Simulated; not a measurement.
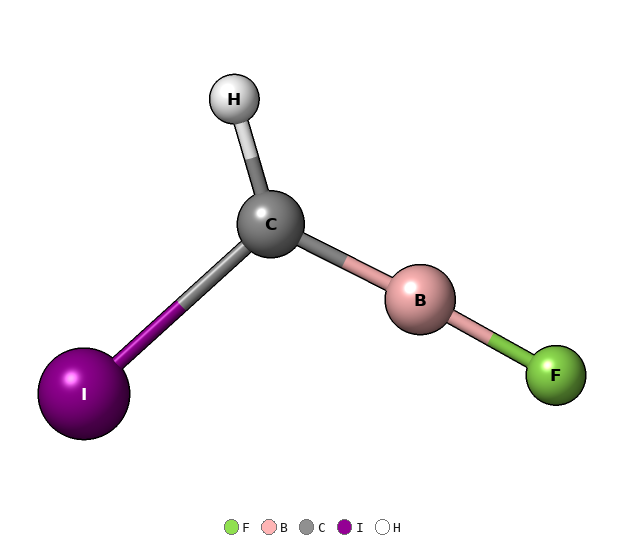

The geometry was computed by an optimisation with PBE0-D4/def2-TZVP. No frequency run is at hand to confirm it as a minimum. Properties computed with RKS PBE0-D4/def2-TZVPP, core potentials on I.

Give the HOMO energy (Kohn–Sham orbital) at this level.

−6.26 eV.

Estimate the HOMO–LUMO gap.

4.42 eV.

Run time: the PBE0-D4/def2-TZVPP run behind this (5 atoms in its input) needed 2.1 s of wall time on 2 threads of Arm Neoverse V1. The host was shared, and the program was a development build.
